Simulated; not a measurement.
# Where Se sits on Mo(110)

Se atoms on one face of a Mo(110) slab of four planes, one for every four atoms of the outermost plane. The atoms were relaxed with PBE. Deeper planes are drawn paler.

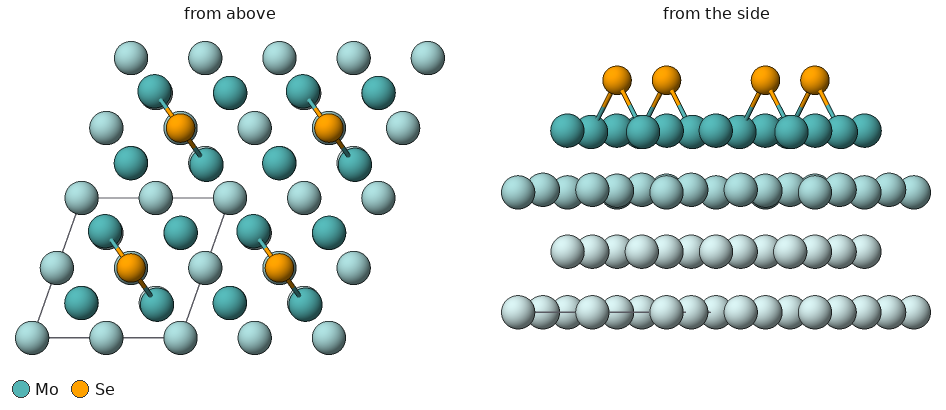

Each Se sits on a bridge between two atoms, 1.88 Å above the outermost plane of Mo, with Se–Mo distances of 2.52 Å. Whether another site would be lower in energy isn't told by this run.

Run time: 5.2 min on 4 threads of Arm Neoverse V2, shared host (relaxation of atoms and DOS, PBE, Mo16Se, 17 atoms, k-mesh 6×6×1, cutoff 420 eV).
